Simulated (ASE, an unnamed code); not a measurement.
# CdS(110) slab, H on both faces (240 atoms): support functions against a reference, part 2 of 2

Wanted: errors and times of a linear-scaling basis for CdS(110) slab, H on both faces (240 atoms). A setting counts as converged where the r.m.s. difference of forces stays under 1 % of the r.m.s. force.

unnamed code; Kohn-Sham DFT, PBE, PAW (set soft_2), plane waves.

The cell: 90 Cd, 90 S and 60 H. Caps of real hydrogen don't mimic the fractional bonds of a polar compound. Beside vacuum, support functions can miss their usual error bounds without a warning. The Brillouin zone is sampled at Γ only, in a cell whose shortest periodic width is 17 Å.

So far. Step 2 (Plane-wave single point): Mean Löwdin charges: Cd +1.26, H -0.15, S -0.93 e (they miss 0.84 % of the electrons, so they add up to more than the cell's charge). The largest share in the top eV of filled states is S p (51 % of the projected weight), and in the lowest eV of empty states Cd s (55 % of the projected weight).

## Step 3: Distances and neighbours

Bonds and neighbours are counted at the geometry of the runs.

Normalised to the volume that the atoms fill. g(r), total and by pair (bins of 0.2 Å):

```csv
r (Å),total,Cd-Cd,Cd-S,Cd-H,S-S,S-H,H-H
1.20,0.09,0.00,0.00,0.00,0.00,0.49,0.00
1.40,1.16,0.00,0.00,0.00,0.00,6.15,0.00
1.60,0.43,0.00,0.00,2.31,0.00,0.00,0.00
1.80,0.35,0.00,0.00,1.88,0.00,0.00,0.00
2.00,0.00,0.00,0.00,0.00,0.00,0.00,0.00
2.20,0.00,0.00,0.00,0.00,0.00,0.00,0.00
2.40,1.06,0.00,3.79,0.00,0.00,0.00,0.00
2.60,2.83,0.00,10.09,0.00,0.00,0.00,0.00
2.80,0.00,0.00,0.00,0.00,0.00,0.00,0.00
3.00,0.00,0.00,0.00,0.00,0.00,0.00,0.00
3.20,0.67,0.00,0.00,3.43,0.00,0.00,0.45
3.40,0.80,0.00,0.00,0.04,0.00,2.23,6.00
3.60,0.14,0.00,0.00,0.00,0.00,0.74,0.00
3.80,0.31,0.00,0.00,0.00,0.00,0.00,4.92
4.00,1.40,4.50,0.00,0.00,4.72,0.02,1.52
4.20,3.38,9.68,0.00,0.94,9.45,1.82,2.73
4.40,0.88,0.00,0.00,2.63,0.00,2.08,0.00
4.60,0.03,0.00,0.00,0.16,0.00,0.00,0.00
4.80,2.79,0.00,9.91,0.00,0.00,0.00,0.00
5.00,0.10,0.00,0.04,0.47,0.00,0.00,0.00
5.20,0.45,0.00,0.00,0.86,0.00,1.54,0.00
5.40,0.20,0.00,0.00,0.01,0.00,1.04,0.00
5.60,0.22,0.00,0.00,1.16,0.00,0.00,0.00
5.80,1.05,3.26,0.00,0.00,3.29,0.00,2.12
6.00,0.20,0.05,0.00,0.99,0.02,0.00,0.00
6.20,0.16,0.00,0.56,0.00,0.00,0.03,0.00
6.40,1.56,0.00,4.81,0.26,0.00,0.86,0.00
6.60,0.51,0.00,0.00,1.34,0.00,1.15,0.70
```

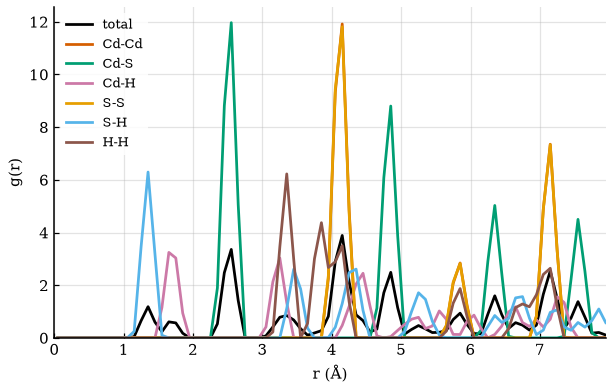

Pair distribution functions, lightly smoothed.

Bonds by pair of elements; cutoffs follow the first minimum of g(r), held within bounds set by covalent radii, and pairs that aren't listed don't count as bonded:

```
pair A-B  cutoff (Å)  bonds  mean length (Å)  spread (Å)  shortest (Å)  B about A  A about B
    Cd-S        2.98    330             2.52       0.029          2.43       3.67       3.67
    Cd-H        2.12     30             1.70       0.029          1.64      0.333        0.5
     S-H         1.7     30             1.34       0.036          1.25      0.333        0.5
```

How many atoms have how many bonded neighbours:

```csv
element,mean,1,4
Cd,4,0,90
H,1,60,0
S,4,0,90
```

Bond angles, per cent of each kind in bins of 5°:

| angle (°) | Cd-S-Cd | S-Cd-S | Cd-S-H | H-Cd-S |
| --- | --- | --- | --- | --- |
| 105–110 | 66.2 | 70.0 | 65.6 | 64.4 |
| 110–115 | 33.8 | 30.0 | 34.4 | 35.6 |

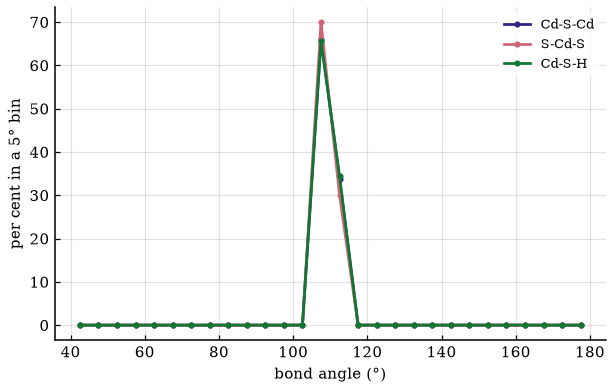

Distributions of the most common bond angles.

Bond angles (no mean is given where the spread exceeds 20°):

```csv
angle,count,mean (°),spread (°)
Cd-S-Cd,450,110,1.1
S-Cd-S,450,110,1.1
Cd-S-H,90,109,1.6
H-Cd-S,90,110,1.3
```

First main peaks of g(r), for some of the pairs, lie near 4.11 Å (Cd-Cd), 2.52 Å (Cd-S), 1.69 Å (Cd-H), 4.11 Å (S-S), 1.34 Å (S-H) and 3.34 Å (H-H). Counting bonds as in the table, all Cd atoms have 4, all H atoms have 1 and all S atoms have 4 bonded neighbours. The Cd-S-Cd angle averages 110° with a spread of 1.1°.

A closer look about S48, which bears the longest force: 18 atoms, nearest first, numbered in the order of the input, with positions taken from that point.

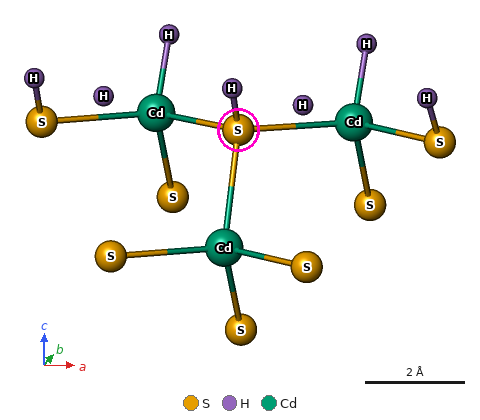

The atoms of the table, within 4.3 Å (arrows a, b, c point along x, y, z); some may hide others; the central atom is ringed.

| atom | x | y | z | distance (Å) | bonds | Löwdin charge (e) | Fx | Fy | Fz (eV/Å) |
| --- | --- | --- | --- | --- | --- | --- | --- | --- | --- |
| S48 | 0.00 | 0.00 | 0.00 | 0.00 | 4 | -0.62 | 0.08 | 1.41 | -3.11 |
| H196 | 0.04 | -0.72 | 1.02 | 1.25 | 1 | 0.20 | 0.06 | -1.97 | 2.64 |
| Cd59 | -2.05 | 1.46 | -0.07 | 2.52 | 4 | 1.21 | 0.06 | 0.98 | 0.92 |
| Cd95 | 2.07 | 1.45 | -0.06 | 2.53 | 4 | 1.21 | 0.07 | 0.83 | 1.07 |
| Cd45 | 0.02 | -1.37 | -2.15 | 2.55 | 4 | 1.28 | 0.15 | -0.48 | 0.28 |
| H199 | -2.00 | 2.47 | 1.34 | 3.45 | 1 | -0.49 | -0.02 | 0.15 | 0.11 |
| H211 | 2.10 | 2.49 | 1.35 | 3.53 | 1 | -0.49 | 0.00 | 0.00 | 0.01 |
| S22 | -2.00 | -2.87 | -2.10 | 4.08 | 4 | -1.09 | -0.21 | -0.02 | -0.73 |
| S24 | -4.10 | 0.04 | -0.04 | 4.10 | 4 | -0.63 | 0.04 | -0.38 | -0.83 |
| S46 | 2.08 | -2.86 | -2.12 | 4.13 | 4 | -1.09 | -0.02 | -0.16 | -0.38 |
| S44 | 0.05 | 0.04 | -4.16 | 4.16 | 4 | -1.08 | -0.13 | -0.08 | -0.27 |
| S94 | 2.07 | 2.93 | -2.10 | 4.16 | 4 | -1.09 | 0.18 | 0.00 | -0.23 |
| H187 | -2.03 | -3.38 | 1.34 | 4.17 | 1 | -0.50 | -0.02 | 0.15 | 0.19 |
| S58 | -2.04 | 2.94 | -2.14 | 4.17 | 4 | -1.09 | -0.13 | -0.35 | -0.20 |
| S84 | 4.19 | 0.03 | -0.06 | 4.19 | 4 | -0.63 | -0.23 | 0.02 | -0.83 |
| H195 | 2.12 | -3.37 | 1.36 | 4.21 | 1 | -0.49 | 0.02 | 0.43 | 0.53 |
| H188 | -4.08 | -0.74 | 1.03 | 4.27 | 1 | 0.20 | 0.00 | -0.36 | 0.40 |
| H208 | 4.10 | -0.73 | 1.02 | 4.29 | 1 | 0.20 | 0.03 | -0.49 | 0.56 |

The column of bonds counts only the pairs Cd-S within 2.98 Å, Cd-H within 2.12 Å, S-H within 1.70 Å; other neighbours, such as metal atoms beside each other in a compound, aren't counted, and periodic images can show an atom twice.

## Step 4: Support functions medium

With localised support functions most steps grow linearly with size, though the diagonalisation grows faster unless the density matrix is cut; this run measures error and cost at this size.

This step: Kohn-Sham DFT, PBE, PAW (set soft_2), localised support functions (medium) (unnamed code).

Input file input.yaml:

```yaml
crystal:
  lattice:
    - [20.56974, 0.0, 0.0]
    - [0.0, 17.454, 0.0]
    - [0.0, 0.0, 25.06096]
  atoms:
    [... the 240 atom lines of step 2 ...]
kpoints:
  mp_grid: { grid: [1, 1, 1] }
hamiltonian:
  xc: pbe
scf:
  occupations: { method: fermi_dirac, width: 0.025 }
  eigensolver: { kind: { support_functions: { accuracy: medium } } }
  mixing: { beta: 0.2 }
  max_iter: 150
output:
  forces: true
```

Started as:

```console
dft run input.yaml --threads 32 --pin off --max-ram 92160MiB --backend cuda --events-out ev --progress --plain --runs-dir out --max-vram 78GiB
```

Numbers of over 12 decimals in the logs are rounded to 6 here.

The program printed:

```text
Warning: scf.eigensolver.kind.support_functions: disabling space-group detection — the functions' gradient is summed over unrotated k-points, so no spatial operation reduces the k-mesh or symmetrises the density; time reversal is kept, so that k and −k are solved as one point where they differ and the mesh holds both, and exact exchange and, on two spinor components, a DFT+U term hold to it where the run has them: [...]
settings of this run that can trade accuracy for cost: scf.eigensolver.kind.support_functions [...]
[...]
GPU FFT provider: cuFFT
GPU libraries: cuBLAS 13.8.1, cuFFT 12.4.0, cuSOLVER 12.3.2
[...]
Crystal: 240 atoms, lattice volume = 8997.492 Å³
Basis set: ecut = 420 eV, 175885 PW (Γ), exchange–correlation on 288×240×360 points (8 copies of the dense FFT grid, shifted against one another)
Bands: 1440, of which v1, the nominal top of the filled ones, is band 1200 counted from 1 (1199 counted from 0)
Symmetry: 1 space group operations
k-points: 1
[...]
GPU buffer pool allocated for 3110400 grid points (all kernels)
[...]
SCF iter   1: F=—  HF=-825096.983871 eV  |F-HF|=—  |Δ(HF+E_count)|=         —  Δρ=3.84e-2  dr2=2.18e2  ethr=1.00e-1
[...]
SCF iter  17: F=—  HF=-825110.416321 eV  |F-HF|=—  |Δ(HF+E_count)|=   6.75e-6  Δρ=1.17e-5  dr2=1.13e-5  ethr=5.56e-10  κ⁻¹=5.2e-5(r=7)
SCF iter  18: F=-825110.416318 eV  HF=-825110.416319 eV  |F-HF|=6.53e-7  |Δ(HF+E_count)|=   1.92e-6  Δρ=3.80e-6  dr2=1.33e-6  ethr=4.71e-10
SCF 1 converged in 18 iterations: F = -825110.474569 eV  dr2 = 1.33e-6
[...]
SCF converged after 18 iterations
Stability not checked: this state was not tested for a lower state beside it, because the mixer in use, unlike msr1, does not test its closes by its own steps (another_mixer; see scf.mixing.algorithm and scf.lower_state_search)
Free energy (F): -825110.474569 eV
[...]
Internal energy: -825110.474569 eV  (E = F + TS)
E sigma→0 (E₀):  -825110.474569 eV
Fermi energy:    1.506563 eV
[...]
Σ components = -825110.474569   (vs F -825110.474569, Δ=0.00e0)
--- Forces (eV/Å), atoms counted from 1 ---
[... 240 lines of forces left out ...]
  max |Σ_I F_I| component: 3.96e-3 eV/Å
--- Band table (eV) ---
[... left out ...]
  guard bands above this table: 208 of the run's 1440 bands (output.publish_guard_bands: true publishes all)
```

Run time: 7.5 s. Hardware: 1 × NVIDIA GB200 with 32 threads of Arm Neoverse V2, shared host; peak memory 2.1 GiB; 24 s of CPU time.

That memory is the host's; the program planned up to 9.9 GiB on the GPU.

The program notes that the band table was not solved further than the SCF left it and it switched symmetry off.

Keys that differ from the reference: support_functions.accuracy = "medium", scf.max_iter = 150 and scf.mixing.beta = 0.2.

Forces differ from the reference by 1.5 meV/Å r.m.s., 0.33 % of their size, within a tolerance of 1 %; the energy by -1.7 meV/atom. The two runs also began from different starting densities, which bears on cycles and time.

## Step 5: The ladder side by side

Each row is set against the plane-wave reference (Kohn-Sham DFT, PBE, PAW (set soft_2), plane waves; r.m.s. force component 0.448 eV/Å). Energies are set beside the reference only for runs with its functional, potentials and electron count. Times are for 1 × NVIDIA GB200 with 32 threads of Arm Neoverse V2, shared host. The reference's time includes the DOS, which some other runs skip.

| run | Δ force, r.m.s. (meV/Å) | share of r.m.s. force (%) | Δ energy (meV/atom) | Δ gap (eV) | cycles | time | host memory (GiB) | planned on the GPU (GiB) |
| --- | --- | --- | --- | --- | --- | --- | --- | --- |
| reference | - | - | - | - | 9 | 7.1 s | 2.9 | 26 |
| support functions medium | 1.46 | 0.327 | -1.71 | 6.0e-4 | 18 | 7.5 s | 2.1 | 9.9 |

## Step 6: Summary of results

```
free energy per atom                             : -3437.9586 eV/atom
r.m.s. force component                           : 0.4483 eV/Å
gap (highest filled to lowest empty level) : 1.562 eV
wall time of the 2 DFT runs                      : 15 s
```

**Reading.** Against plane waves at 420 eV, the forces differ by 1.5 meV/Å (0.33 %) with support functions medium. Differences between support functions and plane waves include what basis error the plane-wave run still has.

The highest filled and lowest empty levels differ by 1.56 eV at Γ alone; the mesh holds the band edges only if they fold onto it, so the gap at this level can be narrower or closed, and states at the surface or the caps may set it. Counting bonds as in the table, all Cd atoms have 4, all H atoms have 1 and all S atoms have 4 bonded neighbours.

Caveats: The geometry was built by rule, was displaced at random and isn't relaxed at this level: its force components are 0.45 eV/Å r.m.s.

[Logs are printed without paths, hosts, clocks, repeated set-up lines and the standing remarks that a program may print on its own settings, such as how far it seeks lower states.]

[Hosts, paths, dates, database ids (printed as entryN), source tags and the programs' standing remarks are cut or masked in the printed files.]
